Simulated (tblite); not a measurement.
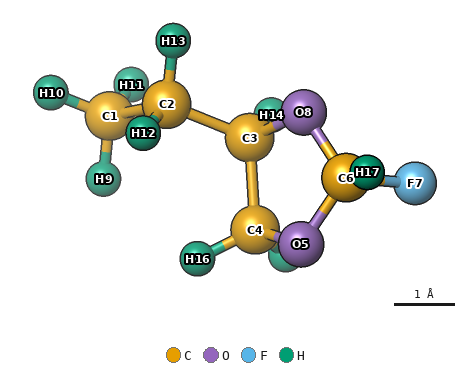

*The structure as given in the input (ball-and-stick view, seen at a tilt; atoms are numbered from 1 in the order of the input).*

Bond lengths as drawn: C–C 1.52 to 1.55 Å, C–F 1.40 Å, C–H 1.09 to 1.10 Å and C–O 1.36 to 1.44 Å.

# C5H9FO2: molecular dynamics

C5H9FO2, computed with GFN2-xTB Langevin dynamics, gas phase (tblite 0.8.0).

**The program's output**
```
t/fs     T/K      E/eV
    0.0   518.0   -766.95370
   25.0   337.1   -766.24587
   50.0   382.8   -765.91065
   75.0   489.3   -765.99208
  100.0   525.9   -766.10185
  125.0   509.9   -766.08052
  150.0   272.2   -765.78280
  175.0   355.6   -766.05800
  200.0   375.9   -766.25780
  225.0   344.4   -766.26273
  250.0   403.1   -766.09164
  275.0   549.5   -766.05736
  300.0   537.7   -765.79063
  325.0   552.3   -766.09187
  350.0   488.9   -766.13052
  375.0   593.0   -766.15306
  400.0   491.1   -765.87707
  425.0   712.2   -765.80552
  450.0   478.8   -765.40069
  475.0   632.5   -765.76527
  500.0   804.4   -765.73887
  525.0   570.7   -765.26043
  550.0   683.4   -765.68169
  575.0   482.8   -765.38657
  600.0   624.7   -765.53539
  625.0   745.6   -765.89592
  650.0   670.2   -765.84501
  675.0   498.8   -765.94930
  700.0   562.0   -766.01219
  725.0   451.8   -765.57140
  750.0   598.6   -765.13663
  775.0   702.3   -765.05668
  800.0   817.6   -765.93149
  825.0   590.6   -765.57627
  850.0   498.0   -765.72061
  875.0   464.0   -765.47661
  900.0   845.4   -765.85961
  925.0   683.8   -765.73019
  950.0   498.1   -765.79526
  975.0   633.4   -765.94783
 1000.0   571.9   -765.87885
```

**Trajectory as extended XYZ (Å, eV, eV/Å), 6 of the 41 frames kept, from step=0 to step=40**
```
17
Properties=species:S:1:pos:R:3:forces:R:3 step=0 time_fs=0.0 energy=-766.95370 temperature=518.0
C    -2.3288   -0.0695   -0.0332   -0.0007   0.0039   0.0001
C    -1.0542    0.4337   -0.6973    0.0031   0.0012  -0.0016
C     0.1682   -0.3786   -0.2776    0.0013   0.0024  -0.0011
C     0.6796   -0.0675    1.1468    0.0019   0.0036  -0.0010
O     1.9103    0.6133    0.9246    0.0063  -0.0022   0.0010
C     2.3469    0.1907   -0.2901    0.0026   0.0019   0.0017
F     3.0367   -1.0152   -0.1312   -0.0061  -0.0033  -0.0041
O     1.2820   -0.0150   -1.1066    0.0024   0.0007   0.0017
H    -2.2484   -0.0279    1.0505    0.0005   0.0039  -0.0013
H    -3.1727    0.5430   -0.3389   -0.0020  -0.0066   0.0001
H    -2.5284   -1.0982   -0.3224    0.0001  -0.0059   0.0033
H    -0.8827    1.4828   -0.4495   -0.0001   0.0006   0.0026
H    -1.1441    0.3570   -1.7816   -0.0021  -0.0009  -0.0016
H    -0.0283   -1.4503   -0.4023    0.0052   0.0031  -0.0025
H     0.8577   -0.9799    1.7246   -0.0026  -0.0018  -0.0022
H     0.0281    0.6070    1.7013   -0.0073   0.0033   0.0043
H     3.0710    0.8867   -0.7268   -0.0024  -0.0039   0.0005
17
Properties=species:S:1:pos:R:3:forces:R:3 step=8 time_fs=200.0 energy=-766.25780 temperature=375.9
C    -2.6265   -0.3438   -0.3008    1.9287   1.1460  -0.7188
C    -1.3849    0.5067   -0.8277   -0.2570  -0.7059  -0.8673
C    -0.1174   -0.1593   -0.2357    0.0921   0.0530  -0.5803
C     0.2984    0.4251    1.1333   -0.5849   1.5768  -0.3662
O     1.7285    0.4776    1.1151   -0.7273  -0.6449  -0.3528
C     2.0856   -0.2315    0.0058    0.1389   0.7718  -0.9829
F     2.1174   -1.5879    0.2407    0.4663  -0.1303   0.5045
O     1.1087   -0.0823   -0.9801    0.7852   1.0418   0.2576
H    -2.7859   -0.2017    0.7653    0.1645  -0.0874  -0.1126
H    -3.4716    0.0409   -0.8405   -0.4504  -0.4076  -0.1322
H    -2.3243   -1.3676   -0.5338   -0.8461   0.1592   0.1012
H    -1.4418    1.5612   -0.5283   -0.0346  -0.3481  -0.0321
H    -1.3940    0.5004   -1.9949    0.2068  -0.2424   1.9923
H    -0.2575   -1.2512   -0.1897   -0.4566   0.1423   0.4093
H    -0.0851   -0.2603    1.8624   -0.0220   0.0556   0.9368
H    -0.0891    1.5194    1.2570    0.5722  -1.8016   0.0296
H     3.1205    0.1143   -0.2924   -0.9760  -0.5783  -0.0859
17
Properties=species:S:1:pos:R:3:forces:R:3 step=16 time_fs=400.0 energy=-765.87707 temperature=491.1
C    -2.5720    1.3301   -0.2694    0.7780  -3.4333   3.4765
C    -1.1436    1.0843   -0.6270    1.0328  -0.5216  -0.5485
C    -0.3679   -0.2206   -0.1378   -0.5997   2.9049   0.5223
C    -0.1784   -0.1993    1.4303    0.5521   0.1096  -0.9254
O     1.2409    0.0621    1.5409   -1.3140  -0.6619   1.2025
C     1.7541   -0.1909    0.3867    3.1230  -0.3812  -2.7483
F     2.2389   -1.6110    0.2343   -0.4869   1.3081   0.6572
O     0.9739    0.0090   -0.6960   -1.9947  -0.9101   1.6778
H    -2.7596    1.2051    0.8220    0.3226   0.6899  -0.2587
H    -2.9208    2.2138   -0.5903   -1.1302   2.7789  -1.1791
H    -3.0868    0.4812   -0.6192   -1.1819  -0.7123  -1.0160
H    -0.5427    1.9933   -0.4538    0.0682  -0.6416   0.1911
H    -1.2168    0.9315   -1.6881    0.5722   0.1488  -0.8468
H    -0.8222   -1.1602   -0.4208    0.0470  -0.0385  -0.4852
H    -0.5286   -1.1459    1.8449    0.4924  -0.1118   0.1896
H    -0.6124    0.6209    1.9927   -0.4676   0.1531  -0.2869
H     2.6539    0.4392    0.1977    0.1867  -0.6811   0.3780
17
Properties=species:S:1:pos:R:3:forces:R:3 step=24 time_fs=600.0 energy=-765.53539 temperature=624.7
C    -2.9355    1.1365    0.3877   -2.0117  -0.7333   1.7676
C    -1.4707    1.3147    0.0980   -1.2363  -3.0948  -0.1334
C    -0.6381    0.0121    0.1386   -0.9337  -1.4309  -2.6420
C     0.0919   -0.3627    1.3820   -0.1140   4.8611   0.6890
O     1.2695    0.4864    1.1480    1.3363   0.3076   0.1172
C     1.6343    0.3081   -0.1589   -1.7299  -2.1620   0.3828
F     2.3058   -1.0895   -0.1674   -0.9689   1.7285  -0.3299
O     0.4063    0.2243   -0.8490    2.4179   0.0959   0.5869
H    -3.1413    0.7228    1.4254    0.2503   0.0742  -1.2010
H    -3.4054    2.1117    0.4180   -0.0201   0.3667  -0.0782
H    -3.5549    0.5650   -0.3704    1.2089   0.2970   0.8687
H    -0.9964    1.9984    0.7032    0.8147   1.6151   1.2406
H    -1.5852    1.6020   -0.8941    1.0383   0.8064  -1.9440
H    -1.0855   -0.9202   -0.3333   -0.6051   1.0846   0.7208
H     0.4398   -1.2986    1.4468    0.8970  -3.6207   0.1019
H    -0.3833   -0.0350    2.3490    0.4741  -0.1118  -0.9734
H     2.4234    0.8931   -0.6773   -0.8176  -0.0836   0.8261
17
Properties=species:S:1:pos:R:3:forces:R:3 step=32 time_fs=800.0 energy=-765.93149 temperature=817.6
C    -3.3256    0.6966    0.4994    1.5379   1.4282   2.1586
C    -1.8960    1.0991    0.0553   -0.6933  -0.1574   3.2419
C    -0.7487    0.1747    0.5376   -1.9879  -0.9540  -1.3341
C    -0.2133    0.2545    1.9606   -0.1392   0.0421   0.1837
O     1.2067    0.0117    1.7778   -1.9564   0.4857   0.3802
C     1.4102    0.1722    0.4376    0.6956  -1.9025   0.3452
F     1.7399   -1.0673   -0.0737    0.6466  -1.3602  -0.0743
O     0.3700    0.5359   -0.2825   -1.3202   0.9111   0.6293
H    -3.2616    0.4321    1.5631    0.0728  -0.0918   0.0247
H    -4.0328    1.5349    0.5261    0.2432  -0.4151  -0.8299
H    -3.6030   -0.1699    0.0154   -1.0259  -1.3208  -1.2641
H    -1.7164    2.1097    0.3597    0.3160   0.6923   0.8650
H    -1.8242    1.1870   -0.9446    0.1186  -0.3775  -3.5928
H    -1.1223   -0.9379    0.3407    0.9903   1.7080   0.0812
H    -0.7305   -0.5321    2.5417    0.6838   0.4403   0.1778
H    -0.3493    1.2704    2.4139    0.0860  -0.7238  -0.2203
H     2.2998    0.7013    0.3482    1.7321   1.5954  -0.7722
17
Properties=species:S:1:pos:R:3:forces:R:3 step=40 time_fs=1000.0 energy=-765.87885 temperature=571.9
C    -2.9444    2.3383    0.6804   -0.9674  -1.1260   0.2619
C    -1.7948    1.8222   -0.1400   -0.1600  -0.8163  -1.2586
C    -1.1781    0.5567    0.4402   -1.4847   0.2925   1.9601
C    -0.9017    0.7960    2.0291    1.3681  -2.2285  -1.3201
O     0.5371    0.4340    2.0118   -0.1910   0.8761   1.0823
C     0.9834    0.0005    0.8209   -0.3545   0.5482  -1.6658
F     1.0948   -1.3730    0.8165   -0.1344  -0.2085   0.1320
O     0.0623    0.3818   -0.1761    0.4816  -0.7196   1.1016
H    -2.7140    3.2472    1.1912   -0.0328   0.2841   0.4433
H    -3.8836    2.4517    0.1122    0.6198   0.2611   0.0214
H    -3.1420    1.4809    1.3452   -0.3340   0.8745   0.3753
H    -0.9230    2.4505   -0.2616   -0.2188   0.6749  -0.0930
H    -2.2123    1.5701   -1.1181    0.4496   0.0677  -0.2509
H    -1.8697   -0.3720    0.4821    1.0366   1.1113  -0.8313
H    -1.4592   -0.0157    2.5483    0.4645   0.3999   0.0289
H    -1.0832    1.7228    2.5997    0.4861  -0.1752  -0.9737
H     2.0090    0.3451    0.4375   -1.0286  -0.1161   0.9866
```

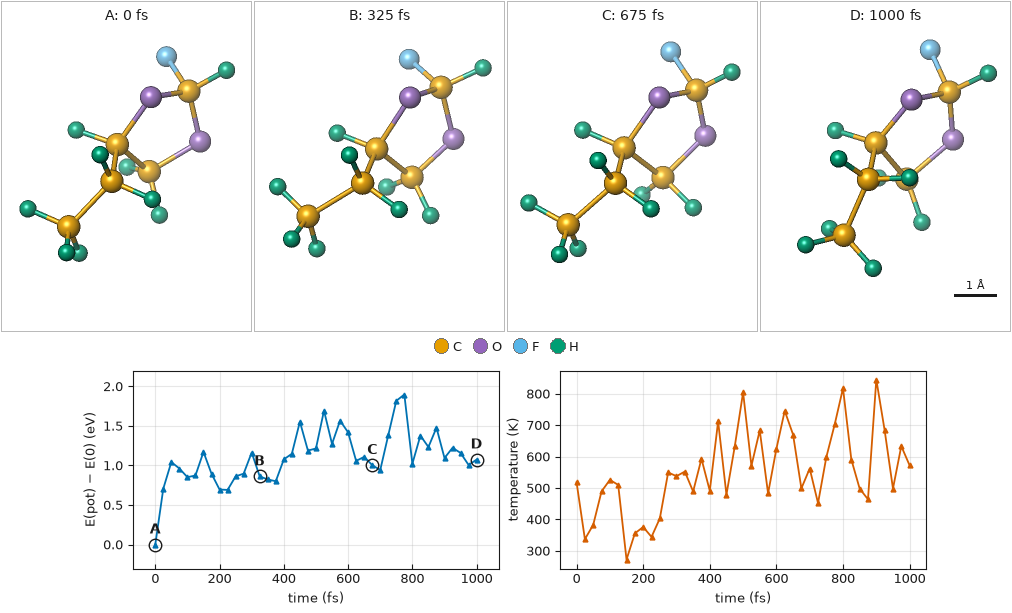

*Frames of the molecular dynamics (ball-and-stick, seen at a tilt) above the curves, on which the letters mark them.*

The trajectory kept here has 41 frames over 1000 fs. The temperature starts at 518 K, ranges from 272 to 845 K and averages 619 K over the second half. The potential energy ends 1.075 eV above its first value. After an unweighted best fit of the last frame on the first, the root-mean-square displacement is 0.51 Å, and H11 has moved furthest (1.20 Å).

This output came from the following input.

**Input file**
```
{"job": {"kind": "md", "xc": "GFN2-xTB", "basis": "xTB", "temperature": 600, "steps": 2000, "every": 50}, "charge": 0, "multiplicity": 1}
C     -2.328759    -0.069488    -0.033215
C     -1.054173     0.433669    -0.697330
C      0.168229    -0.378614    -0.277643
C      0.679560    -0.067511     1.146820
O      1.910271     0.613342     0.924564
C      2.346899     0.190654    -0.290063
F      3.036696    -1.015178    -0.131245
O      1.282012    -0.014986    -1.106563
H     -2.248442    -0.027933     1.050461
H     -3.172662     0.542991    -0.338945
H     -2.528413    -1.098241    -0.322433
H     -0.882731     1.482796    -0.449534
H     -1.144071     0.356998    -1.781604
H     -0.028262    -1.450277    -0.402281
H      0.857725    -0.979851     1.724563
H      0.028147     0.606959     1.701303
H      3.070976     0.886700    -0.726765
```

The first line tells a small driver script what to run in tblite; the rest is the geometry in Å.

Command:
```bash
OMP_NUM_THREADS=1 python <driver script> task.json out
```

**Key numbers**

- outcome: finished
- mean temperature over the second half: 619 K
- trajectory: 41 frames kept, 1000 fs
- hardware: 1 CPU thread, shared host
- wall time: 18 s
- peak memory: 0.18 GiB

Hardware: one thread of Intel Xeon Platinum 8259CL. The machine was shared with other jobs.
